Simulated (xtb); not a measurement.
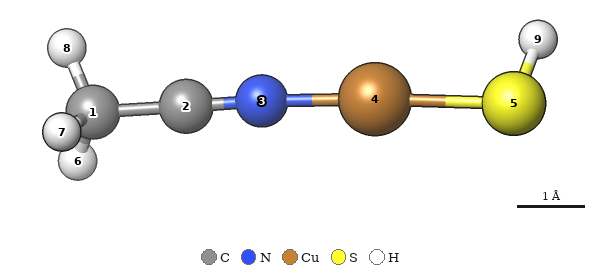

Fig. 1: The structure as given in the input (ball-and-stick view, seen at a tilt; atoms are numbered from 1 in the order of the input). Sticks mark near contacts. Bond lengths as drawn: Cu–N 1.74 Å, Cu–S 2.15 Å, C–C 1.42 Å, C–H 1.09 Å, C–N 1.15 Å and H–S 1.32 Å.

**Run report: C2H4CuNS, frequency calculation (part 1 of 2)**

- system: C2H4CuNS
- method: GFN2-xTB (xtb 6.7.1)

The geometry was optimised with GFN2-xTB.

The input (struc.tmol)
```
$coord
      2.502186361617     -3.307512046888      1.086271268219  c
      0.897865573593     -1.269744777659      0.364017943387  c
     -0.389642629637      0.394215766858     -0.210817846463  n
     -2.450899194595      2.747321634503     -1.195157287520  cu
     -5.118814537341      5.484948973988     -2.544176076106  s
      1.715682348548     -4.269496027889      2.730578661039  h
      2.661698143797     -4.646760951410     -0.471713435229  h
      4.374678183986     -2.584710701479      1.552750162083  h
     -4.192735352707      7.451700335453     -1.311772286670  h
$end
```

File xtb.inp
```
$chrg 0
$spin 0
$hess
   step=0.005
$end
```

Machine: 1 thread of Intel Xeon @ 2.70GHz, 189 GiB of memory available, shared host.

Launched with:
```bash
xtb struc.tmol --hess --gfn 2 -I xtb.inp --parallel 1 | tee run.log
```

Log
```
* xtb version 6.7.1
   ID    Z sym.   atoms
    1    6 c      1, 2
    2    7 n      3
    3   29 cu     4
    4   16 s      5
    5    1 h      6-9

           -------------------------------------------------
          |                Calculation Setup                |
           -------------------------------------------------

          program call               : xtb struc.tmol --hess --gfn 2 -I xtb.inp --parallel 1
          coordinate file            : struc.tmol
          omp threads                :                     1

           -------------------------------------------------
          |                 G F N 2 - x T B                 |
           -------------------------------------------------

      * Hamiltonian:
        H0-scaling (s, p, d)           1.850000    2.230000    2.230000
        zeta-weighting                 0.500000
      * Dispersion:
        s8                             2.700000
        a1                             0.520000
        a2                             5.000000
        s9                             5.000000
      * Repulsion:
        kExp                           1.500000    1.000000
        rExp                           1.000000
      * Coulomb:
        alpha                          2.000000
        third order                    shell-resolved
        anisotropic                    true
        a3                             3.000000
        a5                             4.000000
        cn-shift                       1.200000
        cn-exp                         4.000000
        max-rad                        5.000000

          ...................................................
          :                      SETUP                      :
          :.................................................:
          :  # basis functions                  36          :
          :  # atomic orbitals                  34          :
          :  # shells                           16          :
          :  # electrons                        34          :
          :  max. iterations                   250          :
          :  Hamiltonian                  GFN2-xTB          :
          :  restarted?                      false          :
          :  GBSA solvation                  false          :
          :  PC potential                    false          :
          :  electronic temp.          300.0000000     K    :
          :  accuracy                    1.0000000          :
          :  -> integral cutoff          0.2500000E+02      :
          :  -> integral neglect         0.1000000E-07      :
          :  -> SCF convergence          0.1000000E-05 Eh   :
          :  -> wf. convergence          0.1000000E-03 e    :
          :  Broyden damping             0.4000000          :
          :  net charge                          0          :
          :  unpaired electrons                  0          :
          ...................................................

 iter      E             dE          RMSdq      gap      omega  full diag
   1    -16.4968390 -0.164968E+02  0.620E+00    6.11       0.0  T
   2    -16.5613572 -0.645181E-01  0.309E+00    2.74       1.0  T
   3    -16.5635826 -0.222548E-02  0.124E+00    1.06       1.0  T
   4    -16.5684476 -0.486495E-02  0.830E-01    1.65       1.0  T
   5    -16.5689338 -0.486198E-03  0.442E-01    1.34       1.0  T
   6    -16.5687931  0.140660E-03  0.309E-01    1.57       1.0  T
   7    -16.5688506 -0.575026E-04  0.215E-01    1.43       1.0  T
   8    -16.5692040 -0.353327E-03  0.802E-02    1.51       1.0  T
   9    -16.5692126 -0.863263E-05  0.237E-02    1.52       1.4  T
  10    -16.5692125  0.117653E-06  0.103E-02    1.52       3.3  T
  11    -16.5692128 -0.351728E-06  0.613E-03    1.52       5.4  T
  12    -16.5692130 -0.183122E-06  0.256E-03    1.52      13.0  T
  13    -16.5692130 -0.326640E-07  0.718E-04    1.52      46.4  T
  14    -16.5692130 -0.336940E-08  0.201E-04    1.52     166.3  T

   *** convergence criteria satisfied after 14 iterations ***

         #    Occupation            Energy/Eh            Energy/eV
      -------------------------------------------------------------
         1        2.0000           -0.7113391             -19.3565
       ...           ...                  ...                  ...
        11        2.0000           -0.3730381             -10.1509
        12        2.0000           -0.3720202             -10.1232
        13        2.0000           -0.3693472             -10.0504
        14        2.0000           -0.3620355              -9.8515
        15        2.0000           -0.3619058              -9.8480
        16        2.0000           -0.3572096              -9.7202
        17        2.0000           -0.3244055              -8.8275 (HOMO)
        18                         -0.2685111              -7.3066 (LUMO)
        19                         -0.2672741              -7.2729
        20                         -0.1093857              -2.9765
        21                         -0.0338686              -0.9216
        22                         -0.0305978              -0.8326
       ...                                ...                  ...
        34                          1.1814266              32.1483
      -------------------------------------------------------------
                  HL-Gap            0.0558944 Eh            1.5210 eV
             Fermi-level           -0.2965735 Eh           -8.0702 eV

 SCC (total)                   0 d,  0 h,  0 min,  0.013 sec
 SCC setup                      ...        0 min,  0.000 sec (  1.040%)
 Dispersion                     ...        0 min,  0.000 sec (  0.495%)
 classical contributions        ...        0 min,  0.000 sec (  0.183%)
 integral evaluation            ...        0 min,  0.002 sec ( 14.368%)
 iterations                     ...        0 min,  0.007 sec ( 56.742%)
 molecular gradient             ...        0 min,  0.003 sec ( 26.055%)
 printout                       ...        0 min,  0.000 sec (  1.005%)

         :::::::::::::::::::::::::::::::::::::::::::::::::::::
         ::                     SUMMARY                     ::
         :::::::::::::::::::::::::::::::::::::::::::::::::::::
         :: total energy             -16.374274616488 Eh    ::
         :: gradient norm              0.000025300807 Eh/a0 ::
         :: HOMO-LUMO gap              1.520964441593 eV    ::
         ::.................................................::
         :: SCC energy               -16.569235935299 Eh    ::
         :: -> isotropic ES            0.031083491531 Eh    ::
         :: -> anisotropic ES         -0.000395841728 Eh    ::
         :: -> anisotropic XC          0.015033380309 Eh    ::
         :: -> dispersion             -0.004497525577 Eh    ::
         :: repulsion energy           0.194961318811 Eh    ::
         :: add. restraining           0.000000000000 Eh    ::
         :: total charge              -0.000000000000 e     ::
         :::::::::::::::::::::::::::::::::::::::::::::::::::::

           -------------------------------------------------
          |                Numerical Hessian                |
           -------------------------------------------------
step length          :   0.00500
SCC accuracy         :   0.30000
Hessian scale factor :   1.00000
frozen atoms in %    :   0.00000    0
RMS gradient         :   0.00002
estimated CPU  time      0.01 min

writing file <hessian>.

 projected vibrational frequencies (cm⁻¹)
eigval :       -0.00    -0.00    -0.00     0.00     0.00     0.00
eigval :      -12.46    24.92    27.09   122.22   146.29   233.12
eigval :      303.79   316.62   427.55   577.66   988.32   989.82
eigval :     1025.74  1363.85  1401.52  1402.91  2333.14  2484.65
eigval :     2999.77  3003.33  3008.01
           -------------------------------------------------
          |                Property Printout                |
           -------------------------------------------------

    * Orbital Energies and Occupations

         #    Occupation            Energy/Eh            Energy/eV
      -------------------------------------------------------------
         1        2.0000           -0.7113376             -19.3565
       ...           ...                  ...                  ...
         5        2.0000           -0.5756533             -15.6643
         6        2.0000           -0.5754240             -15.6581
         7        2.0000           -0.5338970             -14.5281
         8        2.0000           -0.5217738             -14.1982
         9        2.0000           -0.5215670             -14.1926
        10        2.0000           -0.4386663             -11.9367
        11        2.0000           -0.3730396             -10.1509
        12        2.0000           -0.3720204             -10.1232
        13        2.0000           -0.3693484             -10.0505
        14        2.0000           -0.3620372              -9.8515
        15        2.0000           -0.3619075              -9.8480
        16        2.0000           -0.3572109              -9.7202
        17        2.0000           -0.3244058              -8.8275 (HOMO)
        18                         -0.2685099              -7.3065 (LUMO)
        19                         -0.2672730              -7.2729
        20                         -0.1093861              -2.9765
        21                         -0.0338695              -0.9216
        22                         -0.0305984              -0.8326
        23                          0.0042303               0.1151
        24                          0.0333433               0.9073
        25                          0.0541977               1.4748
        26                          0.0574861               1.5643
        27                          0.0680410               1.8515
        28                          0.1115730               3.0361
       ...                                ...                  ...
        34                          1.1814276              32.1483
      -------------------------------------------------------------
                  HL-Gap            0.0558959 Eh            1.5210 eV
             Fermi-level           -0.2965731 Eh           -8.0702 eV
```
